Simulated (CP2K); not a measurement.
# GFN1-xTB run of C2H2ClO− (SMILES [O-]/C=C/Cl)

What is the energy difference between two shapes of C2H2ClO− at GFN1-xTB? 

The calculation is run with CP2K 2026.2.

4 further runs of the same task are left out: 1 that didn't finish, 3 set aside as unsound or not needed.

## Step 1: The molecule

C2H2ClO−: 6 atoms, total charge -1, spin state singlet. SMILES: `[O-]/C=C/Cl`. Geometry: relaxed at GFN2-xTB.

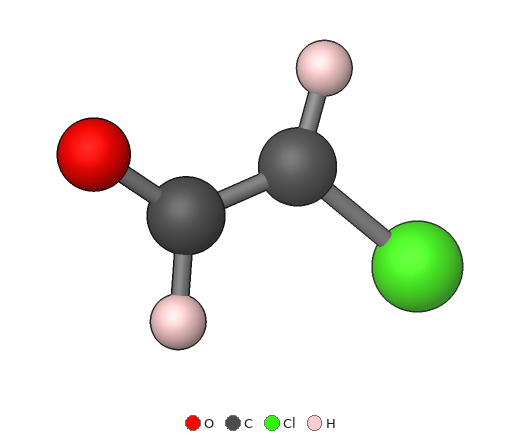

Viewed from a chosen angle; oxygen red, carbon dark grey, chlorine green, hydrogen pink.

## Step 2: Energy and forces at GFN1-xTB

Input file run.inp:

```
&global
 project_name run
 run_type ENERGY_FORCE
 print_level MEDIUM
&end global

&force_eval
 method Quickstep
 &dft
  charge -1
  multiplicity 1
  &qs
   method XTB
   eps_default 1.0E-10
   &xtb
    gfn_type 1
    check_atomic_charges F
   &end xtb
  &end qs
  &poisson
   periodic NONE
   poisson_solver ANALYTIC
  &end poisson
  # SCF settings
  &scf
   scf_guess ATOMIC
   eps_scf 1.0E-06
   max_scf 50
   &ot ON
    minimizer DIIS
    preconditioner FULL_ALL
   &end ot
   &outer_scf
    eps_scf 1.0E-06
    max_scf 5
   &end outer_scf
  &end scf
  &print
   &moments
    periodic F
    reference COM
    max_moment 1
   &end moments
   &mo_cubes
    nlumo 1
    nhomo -1
    write_cube F
   &end mo_cubes
   &hirshfeld OFF
   &end hirshfeld
  &end print
 &end dft
 # structure
 &subsys
  # vacuum box
  &cell
   abc [angstrom] 15.8 13 14.6
   periodic NONE
  &end cell
  &coord
   O      1.821140    -0.071370     0.342620
   C      0.693870    -0.142570    -0.208490
   C     -0.498310     0.170440     0.351080
   Cl    -1.989130     0.012370    -0.565770
   H      0.636570    -0.498150    -1.271130
   H     -0.664140     0.529270     1.351690
  &end coord
  &topology
   &center_coordinates
   &end center_coordinates
  &end topology
 &end subsys
 # extra output
 &print
  &forces ON
  &end forces
 &end print
&end force_eval
```

Started as:

```bash
$ OMP_NUM_THREADS=1 cp2k.psmp -i run.inp > run.out 2>&1
```

Standard output, cut to the lines that bear on the results:

```text
CP2K| version string:                                       CP2K version 2026.2
[...]
 GLOBAL| Method name                                                        CP2K
[...]
 GLOBAL| Run type                                                   ENERGY_FORCE
[...]
                             - Atoms:                                          6
[...]
                             - Spherical basis functions:                     25
[...]
 Number of electrons:                                                         24
[...]
     1 OT DIIS     0.15E+00    0.0     0.11711434       -14.3156114602 -1.43E+01
[...]
    14 OT DIIS     0.15E+00    0.0     0.00000070       -14.4557653389 -1.44E-10
  *** SCF run converged in    14 steps ***
[...]
 TB_DIPOLE| Moment [Debye]         -4.13006656       0.05123724      -1.10116384
 TB_DIPOLE| Derivative [a.u.]       0.00000000       0.00000000       0.00000000
[...]
 ENERGY| Total FORCE_EVAL ( QS ) energy [hartree]            -14.455765338903113
 FORCES| Atomic forces [hartree/bohr]
 FORCES|   Atom     x               y               z               |f|
 FORCES|      1  9.08834108E-03  9.86950387E-04  5.61628275E-03   1.07291494E-02
 FORCES|      2  4.52385077E-03 -3.12657234E-03 -7.81594757E-03   9.55665825E-03
 FORCES|      3 -1.29275133E-03  2.61558383E-03  7.22802169E-03   7.79466371E-03
 FORCES|      4 -1.28069953E-02 -1.31676587E-03 -7.76889052E-03   1.50369100E-02
 FORCES|      5 -1.61459414E-03 -1.08280000E-04 -7.53318738E-04   1.78497281E-03
 FORCES|      6  2.10214894E-03  9.49083998E-04  3.49385239E-03   4.18650154E-03
 FORCES| Sum    -5.16080234E-17  1.19695920E-16 -2.12503626E-17
 FORCES| Total atomic force                                       1.32068464E-16
[...]
```

Run time: 0.65 s. Hardware: 1 thread of Arm Neoverse N1, shared host; peak memory 0.15 GiB.

## Step 3: The distorted shape, same level

Input file job.inp:

```
&FORCE_EVAL
 METHOD QUICKSTEP
 &DFT
  CHARGE -1
  &QS
   METHOD XTB
   EPS_DEFAULT 1.0E-10
   &XTB
    GFN_TYPE 1
    CHECK_ATOMIC_CHARGES F
   &END
  &END
  &POISSON
   PERIODIC NONE
   POISSON_SOLVER ANALYTIC
  &END
  &SCF
   SCF_GUESS ATOMIC
   EPS_SCF 1.0E-06
   MAX_SCF 50
   &OT
    MINIMIZER DIIS
    PRECONDITIONER FULL_ALL
   &END
   &OUTER_SCF
    EPS_SCF 1.0E-06
    MAX_SCF 5
   &END
  &END
  &PRINT
   &MOMENTS
    PERIODIC F
    REFERENCE COM
    MAX_MOMENT 1
   &END
   &MO_CUBES
    NLUMO 1
    NHOMO -1
    WRITE_CUBE F
   &END
   &HIRSHFELD OFF
   &END
  &END
 &END
 &SUBSYS
  &CELL
   ABC 15.9 13 14.6
   PERIODIC NONE
  &END
  &COORD
   O      1.862742    -0.064462     0.315735
   C      0.707563    -0.164386    -0.211892
   C     -0.499041     0.211786     0.349411
   Cl    -2.002591    -0.026737    -0.566883
   H      0.631343    -0.483380    -1.272159
   H     -0.640546     0.538285     1.343576
  &END
  &TOPOLOGY
   &CENTER_COORDINATES
   &END
  &END
 &END
 &PRINT
  &FORCES ON
  &END
 &END
&END
&GLOBAL
 PROJECT job
 RUN_TYPE ENERGY_FORCE
 PRINT_LEVEL MEDIUM
&END
```

Started as:

```bash
$ OMP_NUM_THREADS=1 cp2k.psmp job.inp > job.out
```

Standard output, cut to the lines that bear on the results:

```text
CP2K| version string:                                       CP2K version 2026.2
[...]
 GLOBAL| Method name                                                        CP2K
[...]
 GLOBAL| Run type                                                   ENERGY_FORCE
[...]
                             - Atoms:                                          6
[...]
                             - Spherical basis functions:                     25
[...]
 Number of electrons:                                                         24
[...]
     1 OT DIIS     0.15E+00    0.0     0.11857206       -14.3100430454 -1.43E+01
[...]
    14 OT DIIS     0.15E+00    0.0     0.00000061       -14.4551221133 -2.28E-10
  *** SCF run converged in    14 steps ***
[...]
 TB_DIPOLE| Moment [Debye]         -4.18212776      -0.03177441      -1.05587390
 TB_DIPOLE| Derivative [a.u.]       0.00000000       0.00000000       0.00000000
[...]
 ENERGY| Total FORCE_EVAL ( QS ) energy [hartree]            -14.455122113309633
 FORCES| Atomic forces [hartree/bohr]
 FORCES|   Atom     x               y               z               |f|
 FORCES|      1 -1.38523535E-02 -2.59252491E-03 -1.95029993E-03   1.42271765E-02
 FORCES|      2  4.12009591E-04  1.34345402E-02  9.74394754E-03   1.66012390E-02
 FORCES|      3  2.15630447E-02 -1.10219209E-02 -1.83884256E-02   3.04069372E-02
 FORCES|      4 -4.46560288E-03 -1.09536989E-04 -1.40487031E-03   4.68265609E-03
 FORCES|      5 -9.06042245E-04 -4.51487060E-03 -3.54120852E-03   5.80905559E-03
 FORCES|      6 -2.75105570E-03  4.80431320E-03  1.55408568E-02   1.64975139E-02
 FORCES| Sum     1.39211559E-16  0.00000000E+00 -1.35308431E-16
 FORCES| Total atomic force                                       1.94134566E-16
[...]
```

Run time: 0.64 s. Hardware: 1 thread of Arm Neoverse N1, shared host; peak memory 0.15 GiB.

## Step 4: Outcome

Level: GFN1-xTB.

```
                                 quantity         value
                first shape: total energy  -14.45577 Eh
                 first shape: HOMO energy      -4.41 eV
           first shape: dispersion energy  -4.27 kJ/mol
    first shape: largest force on an atom    0.773 eV/Å
            distorted shape: total energy  -14.45512 Eh
             distorted shape: HOMO energy      -4.46 eV
       distorted shape: dispersion energy  -4.26 kJ/mol
distorted shape: largest force on an atom    1.564 eV/Å
   energy change with the atoms displaced      0.018 eV
```

**Reading.** With the atoms displaced the energy rises by 0.02 eV (1.7 kJ/mol). The first shape isn't relaxed at this level, so the change isn't measured from a minimum. The largest force (first shape) is 0.77 eV/Å: the shape isn't a stationary point for this species at this level.
